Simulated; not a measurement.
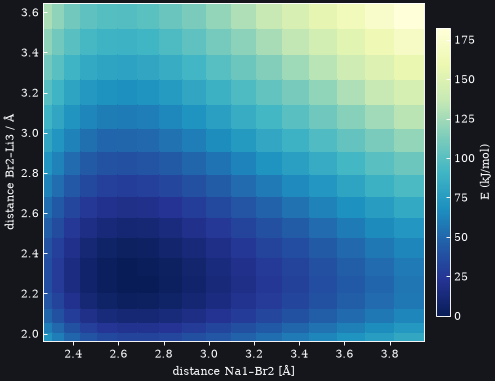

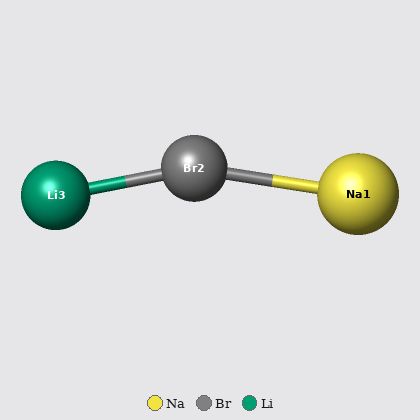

Energy landscape of the system Na⁺ + BrLi. Coordinates scanned: (1) distance Na1–Br2; (2) distance Br2–Li3. Nothing is relaxed (the angle Na1–Br2–Li3 is fixed at 160 degrees). The grid has 17 × 17 points. All energies are given in kJ/mol relative to the lowest grid point. The D4 coefficients can switch as the alkali atoms part, which puts small steps into the map. These are results of RKS PBE0-D4/def2-SVPD, not measurements.

Drawn: one coloured cell a grid point. The second picture is the structure at the lowest point.

Q: Where are the lowest and the highest points?

A: The lowest grid point is at distance Na1–Br2 = 2.641 Å, distance Br2–Li3 = 2.248 Å. The highest grid point, distance Na1–Br2 = 3.888 Å, distance Br2–Li3 = 3.584 Å, lies 182 kJ/mol above the lowest.

The input of one point:

```yaml
crystal:
  periodic: [false, false, false]
  atoms:
    - { symbol: Na, position_ang: [-2.641, 0.0, 0.0] }
    - { symbol: Br, position_ang: [0.0, 0.0, 0.0] }
    - { symbol: Li, position_ang: [2.112429, 0.768861, 0.0] }
total_charge: 1
basis:
  gaussian: { orbitals: def2-SVPD }
hamiltonian:
  xc: pbe0
  dispersion: d4
output:
  forces: true
```

The whole map (289 points run) took 11 min on 1 thread of Arm Neoverse V2, on a shared host.
